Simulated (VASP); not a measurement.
# InSe monolayer under biaxial strain, part 6 of 7

How do the gap and the band positions of InSe monolayer follow biaxial strain?

VASP 6.6.1, plane waves and PAW; the level of theory is named at each step.

So far. Step 15 (Strained, atoms relaxed, biaxial strain 0.01): The run ended after 7 ionic steps, 0.003 eV below its first step, once the forces on the free atoms met EDIFFG = -0.015.

## (16) Strained, levels with spin-orbit coupling, biaxial strain 0.01

This step: PBE with D3(BJ), spin-orbit coupling; plane waves and PAW (In, Se) (VASP 6.6.1).

INCAR

```
SYSTEM = InSe
PREC = Normal
ENCUT = 350
EDIFF = 1E-06
NELM = 120
ISMEAR = 0
SIGMA = 0.03
LREAL = .FALSE.
ALGO = Fast
GGA = PE
IVDW = 12
LNONCOLLINEAR = .TRUE.
MAGMOM = 0 0 0 0 0 0 0 0 0 0 0 0
NBANDS = 30
GGA_COMPAT = .FALSE.
LASPH = .TRUE.
LSORBIT = .TRUE.
LWAVE = .FALSE.
LCHARG = .FALSE.
KPAR = 4
IDIPOL = 3
LDIPOL = .TRUE.
DIPOL = 0.5 0.5 0.5
LVHAR = .TRUE.
LVACPOTAV = .TRUE.
```

POSCAR

```
InSe
1.0
    4.0780976525      0.0000000000      0.0000000000
   -2.0390488262      3.5317361662      0.0000000000
    0.0000000000      0.0000000000     22.0000000000
In Se
2 2
Direct
    0.3333333333      0.6666666667      0.4366272226
    0.3333333333      0.6666666667      0.5633727774
    0.6666666667      0.3333333333      0.3783452012
    0.6666666667      0.3333333333      0.6216547988
```

KPOINTS

```
Automatic mesh
0
Gamma
9 9 1
0 0 0
```

KPOINTS_OPT

```
Line mode
14
Line-mode
Reciprocal
  0.00000000   0.00000000   0.00000000 GAMMA
  0.50000000   0.00000000   0.00000000 M

  0.50000000   0.00000000   0.00000000 M
  0.33333333   0.33333333   0.00000000 K

  0.33333333   0.33333333   0.00000000 K
  0.00000000   0.00000000   0.00000000 GAMMA
```

The projector-augmented-wave data sets are In and Se (PBE family, release 64).

Run with:

```
> mpirun -np 4 vasp_ncl
```

Log:

```text
[... set-up lines as in an earlier step ...]
 entering main loop
       N       E                     dE             d eps       ncg     rms          rms(c)
DAV:   1     0.105438484268E+03    0.10544E+03   -0.43297E+03  1140   0.613E+02
DAV:   2     0.233771436914E+01   -0.10310E+03   -0.99124E+02  1654   0.132E+02
DAV:   3    -0.142116954054E+02   -0.16549E+02   -0.16365E+02  1470   0.577E+01
DAV:   4    -0.147816643600E+02   -0.56997E+00   -0.56814E+00  1418   0.132E+01
[...]
RMM:  21    -0.142845528631E+02   -0.40040E-05   -0.17957E-07   905   0.140E-03    0.876E-04
RMM:  22    -0.142845545922E+02   -0.17291E-05   -0.60345E-08   700   0.955E-04    0.604E-04
RMM:  23    -0.142845550210E+02   -0.42874E-06   -0.27904E-08   569   0.925E-04
 [... a notice as in an earlier step ...]

   1 F= -.15150203E+02 E0= -.15150203E+02  d E =-.804339E-14  mag=    -0.0000    -0.0000     0.0000
 Start KPOINTS_OPT (optional k-point list driver)
k-point batch [1-19\42]
       N       E                     dE             ncg
DAV:   1    -0.346039853085E+03   -0.51525E+04     1148
DAV:   2    -0.220035762870E+04   -0.18543E+04     1720
DAV:   3    -0.249428967434E+04   -0.29393E+03     1382
DAV:   4    -0.250470691477E+04   -0.10417E+02     1380
[...]
DAV:   8    -0.250499294858E+04   -0.19675E-04     1444
DAV:   9    -0.250499294971E+04   -0.11315E-05     1162
DAV:  10    -0.250499294978E+04   -0.69020E-07      916
[...]
k-point batch [39-42\42]
       N       E                     dE             ncg
DAV:   1     0.539752053077E+04   -0.13493E+03      248
DAV:   2     0.504446756828E+04   -0.35305E+03      360
DAV:   3     0.497887773847E+04   -0.65590E+02      292
DAV:   4     0.497683810311E+04   -0.20396E+01      328
DAV:   5     0.497677254110E+04   -0.65562E-01      346
DAV:   6     0.497677023297E+04   -0.23081E-02      330
DAV:   7     0.497677014936E+04   -0.83605E-04      364
DAV:   8     0.497677014814E+04   -0.12247E-05      292
DAV:   9     0.497677014806E+04   -0.78351E-07      222
```

Elapsed: 4.3 min, on 4 MPI ranks of AMD EPYC 7571, shared host; peak memory 2.1 GiB; 14 min of CPU time.

Parts of OUTCAR (step 16):

```text
 Edisp (eV)   -0.86565

  Total      -0.60378    -0.60378    -0.03170    -0.00000     0.00000    -0.00000
  in kB      -3.05296    -3.05296    -0.16027    -0.00000     0.00000    -0.00000
  external pressure =       -2.09 kB  Pullay stress =        0.00 kB

 POSITION                                       TOTAL-FORCE (eV/Angst)
 -----------------------------------------------------------------------------------
     -0.00000      2.35449      9.60580        -0.000000      0.000000      0.003425
     -0.00000      2.35449     12.39420        -0.000000      0.000000     -0.003425
      2.03905      1.17725      8.32359         0.000000      0.000000      0.001586
      2.03905      1.17725     13.67641         0.000000      0.000000     -0.001586
 -----------------------------------------------------------------------------------
    total drift:                                0.000001     -0.000001      0.000000

  FREE ENERGIE OF THE ION-ELECTRON SYSTEM (eV)
  ---------------------------------------------------
  free  energy   TOTEN  =       -15.1502028123 eV

  energy  without entropy=      -15.1502028123  energy(sigma->0) =      -15.15020281

[... 2 parts as in an earlier step ...]

[... 1 further part left out ...]
[key lines of the parts left out:]
E-fermi :  -2.7511
```

On-site spin-orbit energy by atom:

| atom | on-site spin-orbit energy (eV) |
| --- | --- |
| In1 | -0.0322 |
| In2 | -0.0322 |
| Se3 | -0.0418 |
| Se4 | -0.0418 |

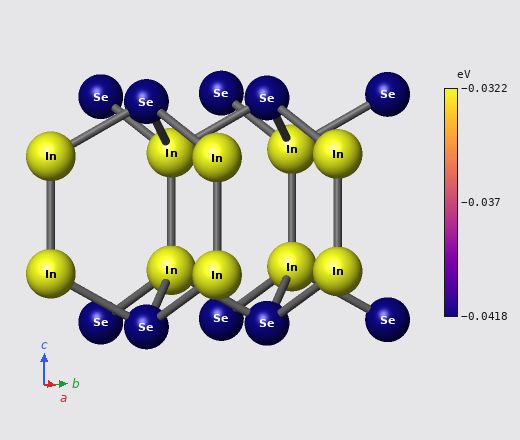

Atoms coloured by on-site spin-orbit energy. 1×2×1 cells are drawn. Some periodic images of atoms are drawn too.

## (17) Strained, atoms relaxed, biaxial strain 0.02

This step: PBE with D3(BJ); plane waves and PAW (In, Se) (VASP 6.6.1).

INCAR

```
SYSTEM = InSe
PREC = Normal
ENCUT = 350
EDIFF = 1E-06
NELM = 120
ISMEAR = 0
SIGMA = 0.03
LREAL = .FALSE.
ALGO = Fast
GGA = PE
IVDW = 12
NBANDS = 15
LORBIT = 11
LWAVE = .FALSE.
LCHARG = .FALSE.
KPAR = 4
IBRION = 2
NSW = 30
ISIF = 2
EDIFFG = -0.015
POTIM = 0.4
MAXMIX = 40
IDIPOL = 3
LDIPOL = .TRUE.
DIPOL = 0.5 0.5 0.5
```

POSCAR

```
InSe
1.0
    4.1184748570      0.0000000000      0.0000000000
   -2.0592374285      3.5667038510      0.0000000000
    0.0000000000      0.0000000000     22.0000000000
In Se
2 2
Direct
    0.3333333333      0.6666666667      0.4366860628
    0.3333333333      0.6666666667      0.5633139372
    0.6666666667      0.3333333333      0.3773759262
    0.6666666667      0.3333333333      0.6226240738
```

KPOINTS is that of step 16.

Run with:

```
> mpirun -np 4 vasp_std
```

Log:

```text
[... set-up lines as in an earlier step ...]
 entering main loop
       N       E                     dE             d eps       ncg     rms          rms(c)
DAV:   1     0.103890268824E+03    0.10389E+03   -0.43970E+03   360   0.608E+02
DAV:   2    -0.747280590171E+00   -0.10464E+03   -0.97719E+02   529   0.129E+02
DAV:   3    -0.143461301969E+02   -0.13599E+02   -0.13455E+02   479   0.546E+01
DAV:   4    -0.147123761215E+02   -0.36625E+00   -0.36561E+00   465   0.108E+01
[...]
RMM:  15    -0.142007348755E+02   -0.89640E-05   -0.51497E-06   295   0.902E-03    0.558E-03
RMM:  16    -0.142007515201E+02   -0.16645E-04   -0.53266E-06   291   0.836E-03    0.272E-03
RMM:  17    -0.142007524900E+02   -0.96986E-06   -0.51752E-07   252   0.336E-03
   1 F= -.15044909E+02 E0= -.15044909E+02  d E =-.150449E+02
[... from here on, the cycles between the ionic steps are left out ...]
   2 F= -.15053972E+02 E0= -.15053972E+02  d E =-.906318E-02
   3 F= -.15055077E+02 E0= -.15055077E+02  d E =-.101677E-01
   4 F= -.15055872E+02 E0= -.15055872E+02  d E =-.794974E-03
   5 F= -.15057484E+02 E0= -.15057484E+02  d E =-.240700E-02
   6 F= -.15057763E+02 E0= -.15057763E+02  d E =-.268639E-02
   7 F= -.15058135E+02 E0= -.15058135E+02  d E =-.305871E-02
[...]
reached required accuracy - stopping structural energy minimisation
```

Wall time 76 s (4 MPI ranks); peak memory 0.84 GiB; 4.2 min of CPU time.

From OUTCAR (step 17):

```text
 Edisp (eV)   -0.85185

 Edisp (eV)   -0.84989

  Total      -1.14967    -1.14967    -0.01867     0.00000     0.00000    -0.00000
  in kB      -5.69977    -5.69977    -0.09257     0.00000     0.00000    -0.00000
  external pressure =       -3.83 kB  Pullay stress =        0.00 kB

 POSITION                                       TOTAL-FORCE (eV/Angst)
 -----------------------------------------------------------------------------------
     -0.00000      2.37780      9.60438         0.000000      0.000000     -0.000735
     -0.00000      2.37780     12.39562         0.000000     -0.000000      0.000735
      2.05924      1.18890      8.34512        -0.000000      0.000000      0.001864
      2.05924      1.18890     13.65488        -0.000000      0.000000     -0.001864
 -----------------------------------------------------------------------------------
    total drift:                               -0.000001      0.000000      0.000000

  FREE ENERGIE OF THE ION-ELECTRON SYSTEM (eV)
  ---------------------------------------------------
  free  energy   TOTEN  =       -15.0581353371 eV

  energy  without entropy=      -15.0581353371  energy(sigma->0) =      -15.05813534

[... 2 parts as in an earlier step ...]

[... 2 further parts left out ...]
[key lines of the parts left out:]
E-fermi :  -2.7919
```

The run ended after 7 ionic steps, 0.013 eV below its first step, once the forces on the free atoms met EDIFFG = -0.015.

## (18) Strained, levels with spin-orbit coupling, biaxial strain 0.02

This step: PBE with D3(BJ), spin-orbit coupling; plane waves and PAW (In, Se) (VASP 6.6.1).

INCAR

```
SYSTEM = InSe
PREC = Normal
ENCUT = 350
EDIFF = 1E-06
NELM = 120
ISMEAR = 0
SIGMA = 0.03
LREAL = .FALSE.
ALGO = Fast
GGA = PE
IVDW = 12
LNONCOLLINEAR = .TRUE.
MAGMOM = 0 0 0 0 0 0 0 0 0 0 0 0
NBANDS = 30
GGA_COMPAT = .FALSE.
LASPH = .TRUE.
LSORBIT = .TRUE.
LWAVE = .FALSE.
LCHARG = .FALSE.
KPAR = 4
IDIPOL = 3
LDIPOL = .TRUE.
DIPOL = 0.5 0.5 0.5
LVHAR = .TRUE.
LVACPOTAV = .TRUE.
```

POSCAR

```
InSe
1.0
    4.1184748570      0.0000000000      0.0000000000
   -2.0592374285      3.5667038510      0.0000000000
    0.0000000000      0.0000000000     22.0000000000
In Se
2 2
Direct
    0.3333333333      0.6666666667      0.4365626561
    0.3333333333      0.6666666667      0.5634373439
    0.6666666667      0.3333333333      0.3793237627
    0.6666666667      0.3333333333      0.6206762373
```

KPOINTS is that of step 17.

KPOINTS_OPT is that of step 16.

Run with:

```
> mpirun -np 4 vasp_ncl
```

Log:

```text
[... set-up lines as in an earlier step ...]
 entering main loop
       N       E                     dE             d eps       ncg     rms          rms(c)
DAV:   1     0.105013336073E+03    0.10501E+03   -0.42487E+03  1140   0.606E+02
DAV:   2     0.240426327588E+01   -0.10261E+03   -0.98667E+02  1676   0.132E+02
DAV:   3    -0.142109031761E+02   -0.16615E+02   -0.16417E+02  1476   0.575E+01
DAV:   4    -0.147837200110E+02   -0.57282E+00   -0.57146E+00  1438   0.132E+01
[...]
RMM:  21    -0.142832319287E+02   -0.47987E-05   -0.26339E-07   996   0.163E-03    0.106E-03
RMM:  22    -0.142832329441E+02   -0.10154E-05   -0.34409E-08   616   0.830E-04    0.648E-04
RMM:  23    -0.142832334313E+02   -0.48728E-06   -0.44465E-08   648   0.105E-03
 [... a notice as in an earlier step ...]

   1 F= -.15133121E+02 E0= -.15133121E+02  d E =-.102885E-19  mag=    -0.0000    -0.0000     0.0000
 Start KPOINTS_OPT (optional k-point list driver)
k-point batch [1-19\42]
       N       E                     dE             ncg
DAV:   1    -0.350941145795E+03   -0.51383E+04     1140
DAV:   2    -0.221457945315E+04   -0.18636E+04     1710
DAV:   3    -0.250958247692E+04   -0.29500E+03     1422
DAV:   4    -0.251976740718E+04   -0.10185E+02     1432
DAV:   5    -0.252004044005E+04   -0.27303E+00     1514
DAV:   6    -0.252004792239E+04   -0.74823E-02     1476
DAV:   7    -0.252004826790E+04   -0.34552E-03     1500
DAV:   8    -0.252004828540E+04   -0.17500E-04     1444
DAV:   9    -0.252004828629E+04   -0.89039E-06     1116
[...]
k-point batch [39-42\42]
       N       E                     dE             ncg
DAV:   1     0.538473118422E+04   -0.11941E+03      240
DAV:   2     0.501711102614E+04   -0.36762E+03      360
DAV:   3     0.495044389323E+04   -0.66667E+02      314
DAV:   4     0.494853147661E+04   -0.19124E+01      328
DAV:   5     0.494847401550E+04   -0.57461E-01      342
DAV:   6     0.494847279768E+04   -0.12178E-02      324
DAV:   7     0.494847273023E+04   -0.67450E-04      362
DAV:   8     0.494847272822E+04   -0.20109E-05      280
DAV:   9     0.494847272809E+04   -0.13431E-06      250
```

The job ended after 4.2 min (4 MPI ranks; peak memory 2.1 GiB; 15 min of CPU time).

From OUTCAR (step 18):

```text
 Edisp (eV)   -0.84989

  Total      -1.15036    -1.15036    -0.03961     0.00000     0.00000    -0.00000
  in kB      -5.70318    -5.70318    -0.19638     0.00000     0.00000    -0.00000
  external pressure =       -3.87 kB  Pullay stress =        0.00 kB

 POSITION                                       TOTAL-FORCE (eV/Angst)
 -----------------------------------------------------------------------------------
     -0.00000      2.37780      9.60438         0.000000      0.000000      0.005866
     -0.00000      2.37780     12.39562         0.000000      0.000000     -0.005866
      2.05924      1.18890      8.34512        -0.000000     -0.000000      0.000797
      2.05924      1.18890     13.65488         0.000000      0.000000     -0.000797
 -----------------------------------------------------------------------------------
    total drift:                               -0.000000      0.000000      0.000000

  FREE ENERGIE OF THE ION-ELECTRON SYSTEM (eV)
  ---------------------------------------------------
  free  energy   TOTEN  =       -15.1331205746 eV

  energy  without entropy=      -15.1331205746  energy(sigma->0) =      -15.13312057

[... 2 parts as in an earlier step ...]

[... 1 further part left out ...]
[key lines of the parts left out:]
E-fermi :  -2.7175
```

On-site spin-orbit energy by atom:

| atom | on-site spin-orbit energy (eV) |
| --- | --- |
| In1 | -0.0319 |
| In2 | -0.0319 |
| Se3 | -0.0421 |
| Se4 | -0.0421 |

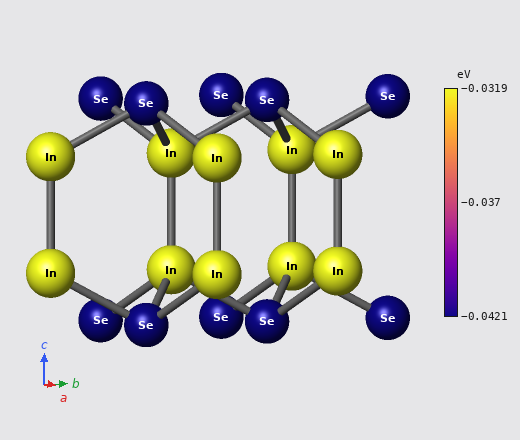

Atoms coloured by on-site spin-orbit energy. 1×2×1 cells are drawn. Some periodic images of atoms are drawn too.

## (19) Strained, atoms relaxed, biaxial strain 0.03

This step: PBE with D3(BJ); plane waves and PAW (In, Se) (VASP 6.6.1).

INCAR

```
SYSTEM = InSe
PREC = Normal
ENCUT = 350
EDIFF = 1E-06
NELM = 120
ISMEAR = 0
SIGMA = 0.03
LREAL = .FALSE.
ALGO = Fast
GGA = PE
IVDW = 12
NBANDS = 15
LORBIT = 11
LWAVE = .FALSE.
LCHARG = .FALSE.
KPAR = 4
IBRION = 2
NSW = 30
ISIF = 2
EDIFFG = -0.015
POTIM = 0.4
MAXMIX = 40
IDIPOL = 3
LDIPOL = .TRUE.
DIPOL = 0.5 0.5 0.5
```

POSCAR

```
InSe
1.0
    4.1588520614      0.0000000000      0.0000000000
   -2.0794260307      3.6016715358      0.0000000000
    0.0000000000      0.0000000000     22.0000000000
In Se
2 2
Direct
    0.3333333333      0.6666666667      0.4366860628
    0.3333333333      0.6666666667      0.5633139372
    0.6666666667      0.3333333333      0.3773759262
    0.6666666667      0.3333333333      0.6226240738
```

KPOINTS is that of step 18.

Run with:

```
> mpirun -np 4 vasp_std
```

Log:

```text
[... set-up lines as in an earlier step ...]
 entering main loop
       N       E                     dE             d eps       ncg     rms          rms(c)
DAV:   1     0.989577208628E+02    0.98958E+02   -0.43989E+03   360   0.609E+02
DAV:   2    -0.110939568971E+01   -0.10007E+03   -0.95300E+02   554   0.125E+02
DAV:   3    -0.143393253915E+02   -0.13230E+02   -0.13093E+02   465   0.534E+01
DAV:   4    -0.146944601385E+02   -0.35513E+00   -0.35456E+00   451   0.108E+01
[...]
RMM:  15    -0.141763427675E+02   -0.44713E-05   -0.22686E-06   269   0.690E-03    0.475E-03
RMM:  16    -0.141763629755E+02   -0.20208E-04   -0.53327E-06   300   0.794E-03    0.155E-03
RMM:  17    -0.141763634138E+02   -0.43834E-06   -0.71316E-07   259   0.349E-03
   1 F= -.15002379E+02 E0= -.15002379E+02  d E =-.150024E+02
[... from here on, the cycles between the ionic steps are left out ...]
   2 F= -.15021257E+02 E0= -.15021257E+02  d E =-.188783E-01
   3 F= -.15024001E+02 E0= -.15024001E+02  d E =-.216214E-01
   4 F= -.15025699E+02 E0= -.15025699E+02  d E =-.169857E-02
   5 F= -.15029346E+02 E0= -.15029346E+02  d E =-.534539E-02
   6 F= -.15029730E+02 E0= -.15029730E+02  d E =-.572925E-02
   7 F= -.15030732E+02 E0= -.15030732E+02  d E =-.673180E-02
[...]
reached required accuracy - stopping structural energy minimisation
```

Run time: 66 s. Hardware: 4 MPI ranks; peak memory 0.84 GiB.

OUTCAR, selected parts (step 19):

```text
 Edisp (eV)   -0.83771

 Edisp (eV)   -0.83448

  Total      -1.66723    -1.66723    -0.02064     0.00000     0.00000     0.00000
  in kB      -8.10597    -8.10597    -0.10037     0.00000     0.00000     0.00000
  external pressure =       -5.44 kB  Pullay stress =        0.00 kB

 POSITION                                       TOTAL-FORCE (eV/Angst)
 -----------------------------------------------------------------------------------
     -0.00000      2.40111      9.60313         0.000000     -0.000000     -0.002834
     -0.00000      2.40111     12.39687         0.000000     -0.000000      0.002834
      2.07943      1.20056      8.36651        -0.000000      0.000000      0.003113
      2.07943      1.20056     13.63349        -0.000000      0.000000     -0.003113
 -----------------------------------------------------------------------------------
    total drift:                               -0.000002      0.000001     -0.000000

  FREE ENERGIE OF THE ION-ELECTRON SYSTEM (eV)
  ---------------------------------------------------
  free  energy   TOTEN  =       -15.0307323791 eV

  energy  without entropy=      -15.0307323791  energy(sigma->0) =      -15.03073238

[... 2 parts as in an earlier step ...]

[... 2 further parts left out ...]
[key lines of the parts left out:]
E-fermi :  -2.7886
```

The run ended after 7 ionic steps, 0.028 eV below its first step, once the forces on the free atoms met EDIFFG = -0.015.

(Continued in part 7 of 7.)

[Lines on the potential files, build, host, timing and source positions are cut from VASP's logs without a mark.]

[Logs are printed without paths, hosts, clocks, repeated set-up lines and the standing remarks that a program may print on its own settings, such as how far it seeks lower states.]

[Hosts, paths, dates, database ids (printed as entryN), source tags and the programs' standing remarks are cut or masked in the printed files.]

[Runs that stopped without an error message from VASP are left out.]

[In band tables of VASP the shares of atoms and orbitals are scaled to a sum of 1 inside the atoms' spheres.]
